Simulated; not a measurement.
# States layer by layer in six layers of 2H-WTe₂

The density of states of six layers of 2H-WTe₂, projected onto the atoms of each layer (PBE-D3(BJ), 18 × 18 k-points in the plane). Symbols along the top name the layers, the dashed line is the valence edge. The brightest or darkest 1 % of values share one colour.

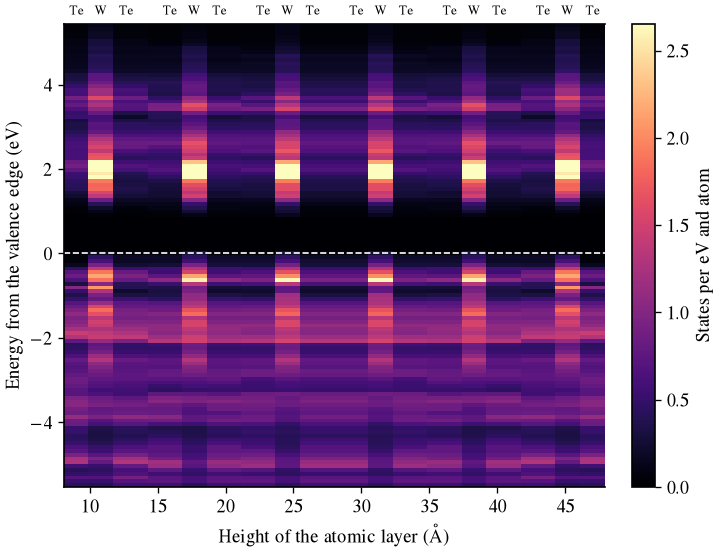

On this mesh of k-points the gap is 0.78 eV, and no layer has states in it. In the top 1 eV of the valence band the W layers at 10.8, 17.7, 38.3 and 45.2 Å have the most states per atom (1.23 per eV), in the lowest 1 eV of the conduction band six of the W layers (0.94). Spin–orbit coupling is left out. The sheet is a model: the run doesn't tell whether it can be made.

Unless a measurement is named, the values are calculated.

Cost of the run (SCF, bands and DOS, PBE-D3(BJ), Te2W, 18 atoms, k-mesh 18×18×1, cutoff 420 eV): 7.2 min of wall time on 4 threads of Arm Neoverse V1, shared host.
